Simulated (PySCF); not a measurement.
**Geometry relaxation of AlN₃H₆**

The run: geometry relaxation of AlN₃H₆, SMILES [NH2][Al]([NH2])[NH2]. Method and program: PBE0-D3(BJ)/def2-SVPD geometry optimisation, gas phase (PySCF 2.14.0).

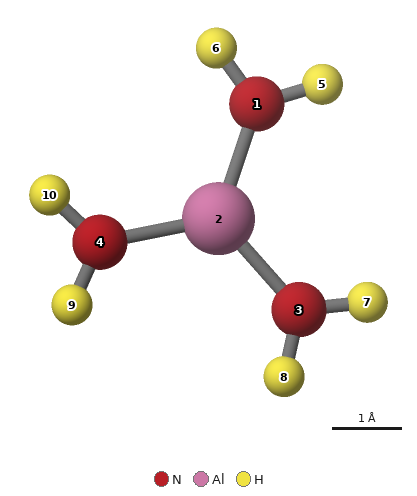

**Figure 1.** The starting structure (ball-and-stick view, seen on its broad side; atoms are numbered from 1 in the order of the input). Sticks mark near contacts.

## The input
```
{"job": {"xc": "PBE0", "basis": "def2-SVPD", "d3": "d3bj", "grid": 2, "kind": "geom"}, "charge": 0, "multiplicity": 1}
N      1.661010     0.258042    -0.580355
Al    -0.001952     0.001096     0.000566
N     -0.513786    -1.618905     0.532330
N     -1.148636     1.361879     0.049826
H      2.372338    -0.454884    -0.653683
H      2.042715     1.138041    -0.895877
H      0.070574    -2.442356     0.538077
H     -1.431054    -1.863396     0.876501
H     -2.106687     1.310803     0.364722
H     -0.944522     2.309679    -0.232109
```

The first line tells a small driver script what to run in PySCF; the rest is the geometry in Å.

Run on 1 CPU thread, shared host.

Command:
```bash
OMP_NUM_THREADS=1 python <driver script> task.json out
```

## Output
```
step   0  E = -409.93079792  max force = 0.001516
step   1  E = -409.93086444  max force = 0.000313
step   2  E = -409.93086875  max force = 0.000140
optimisation converged
```

## Trajectory as extended XYZ (Å, eV, eV/Å), 3 frames, from step=0 to step=2
```
10
Properties=species:S:1:pos:R:3:forces:R:3 step=0 energy=-11154.78518
N     1.6610    0.2580   -0.5804    0.0779   0.0143  -0.0366
Al   -0.0019    0.0011    0.0006   -0.0012  -0.0030   0.0024
N    -0.5138   -1.6189    0.5323   -0.0277  -0.0728   0.0248
N    -1.1486    1.3619    0.0498   -0.0509   0.0620   0.0059
H     2.3723   -0.4549   -0.6537   -0.0097  -0.0773   0.0243
H     2.0427    1.1380   -0.8959   -0.0422   0.0681  -0.0017
H     0.0706   -2.4424    0.5381    0.0774  -0.0058  -0.0219
H    -1.4310   -1.8634    0.8765   -0.0606   0.0555   0.0050
H    -2.1067    1.3108    0.3647   -0.0348  -0.0691   0.0278
H    -0.9445    2.3097   -0.2321    0.0718   0.0281  -0.0300
10
Properties=species:S:1:pos:R:3:forces:R:3 step=1 energy=-11154.78699
N     1.6395    0.2025   -0.6684   -0.0161  -0.0036   0.0037
Al   -0.0021    0.0043   -0.0039    0.0033   0.0002  -0.0010
N    -0.5569   -1.5991    0.5410    0.0009   0.0130  -0.0020
N    -1.0907    1.4100    0.1160    0.0074  -0.0100   0.0012
H     2.3193   -0.5385   -0.7672    0.0009   0.0033  -0.0032
H     2.0245    1.0730   -1.0074    0.0105   0.0005   0.0031
H     0.0006   -2.4416    0.5262   -0.0042  -0.0048  -0.0040
H    -1.4772   -1.7995    0.9071    0.0053  -0.0041   0.0086
H    -2.0316    1.3813    0.4831   -0.0037   0.0075  -0.0010
H    -0.8544    2.3537   -0.1573   -0.0042  -0.0021  -0.0053
10
Properties=species:S:1:pos:R:3:forces:R:3 step=2 energy=-11154.78711
N     1.6388    0.2018   -0.6685   -0.0068   0.0038  -0.0009
Al   -0.0025    0.0044   -0.0037   -0.0010  -0.0030   0.0011
N    -0.5566   -1.5989    0.5419    0.0000   0.0048   0.0000
N    -1.0910    1.4101    0.1156   -0.0004  -0.0002   0.0019
H     2.3181   -0.5395   -0.7684    0.0003  -0.0011  -0.0015
H     2.0259    1.0724   -1.0050    0.0053  -0.0008   0.0036
H    -0.0002   -2.4422    0.5236   -0.0016  -0.0016  -0.0039
H    -1.4751   -1.7993    0.9121    0.0022  -0.0011   0.0072
H    -2.0321    1.3847    0.4825    0.0005  -0.0022  -0.0006
H    -0.8544    2.3526   -0.1610    0.0016   0.0014  -0.0068
```

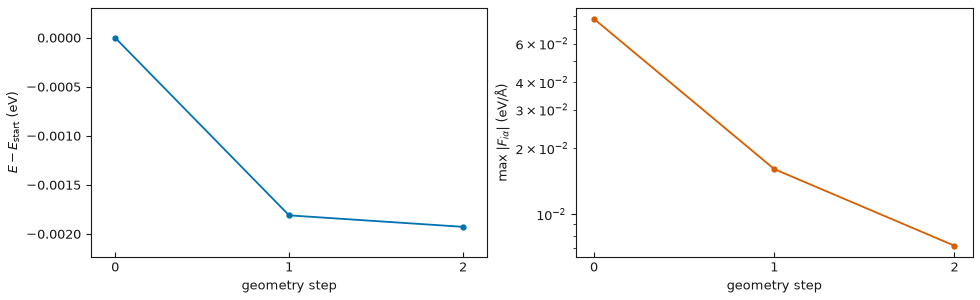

**Figure 2.** Progress of the relaxation, step by step (steps are counted from 0).

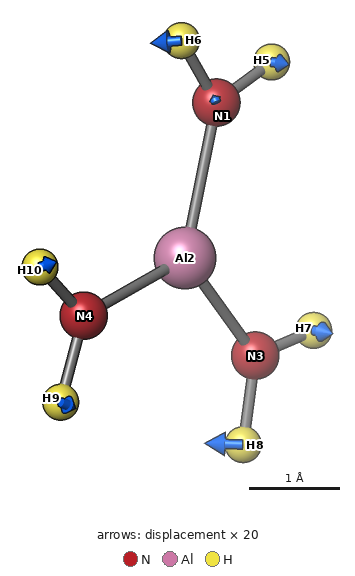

**Figure 3.** The starting structure with the displacements as blue arrows, magnified 20 times (ball-and-stick view, seen at a tilt). The two geometries are laid on each other by the best rigid fit. Over 2 geometry steps the energy falls by 0.002 eV. Largest force component: 0.078 eV/Å at the start, 0.0072 eV/Å at the end. H8 moves most after the best rigid fit: 0.022 Å. Largest moves by element: H 0.022 Å, N 0.005 Å, Al 0.003 Å. (Atoms are counted from 1 in the order of the input.)

## Results in brief

```tsv
quantity	value
outcome	converged
total energy	−409.930869 hartree
dipole moment	0.01 D
point group	D3h
wall time	19 s
peak memory	0.54 GiB
```

Hardware used: one thread of Arm Neoverse V2. The machine was shared with other jobs.
